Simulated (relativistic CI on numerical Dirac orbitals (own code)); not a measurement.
```
atom Nb  Z=41  charge=3  electrons=38
nucleus A=93  rms_radius_fm=4.3240
hamiltonian dirac-coulomb  breit=on  qed=on  c_scale=1
orbitals kli  potential=per-configuration
slater_scale 0.8
correlation none
mixing on
configurations
  [Kr] 4d2
  [He] 2s2 2p5 3s2 3p6 3d10 4s2 4p6 4d3
end
absorption L2,3 T=10 lorentz=2.4 gauss=0.5
crystal_field Oh 10Dq=36050
```

Multiplet model: relativistic Dirac–Coulomb–Breit theory, one configuration a step, Slater integrals scaled by 0.8, 10 K, Voigt broadening (Lorentzian 2.4 eV, Gaussian 0.5 eV full widths), computed with a radial Dirac CI code. Dichroism is for the ground state at zero temperature, magnetised by an exchange field of 10 meV on Sz (linear: z less the mean of x and y).

The L₂,₃ X-ray absorption spectrum that results, with the strongest transitions as sticks:

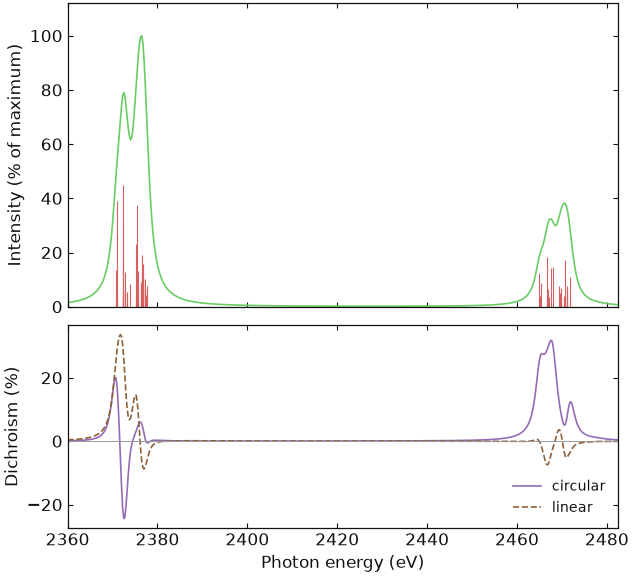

The main maxima lie at 2372.5 eV (79), 2376.4 eV (100), 2467.5 eV (32) and 2470.6 eV (38), heights in % of the largest; the centroid is at 2401.9 eV. The lower edge holds 0.71 of the intensity (branching ratio, edges parted at 2425 eV), and the core spin-orbit splitting of the orbitals is 97.7 eV. The ground state has S = 1.00. The circular dichroism (Δm = −1 less Δm = +1) is largest at 2467.5 eV, 32 % of the isotropic maximum; its integrals over the lower and upper edge are 0.006 and 0.067 of the sum over the three polarisations. The magnetised ground state has ⟨Lz⟩ = 1.23 and ⟨Sz⟩ = −0.99.

Known limits: free-ion energies, so absolute edge positions are off by a few eV from solids.
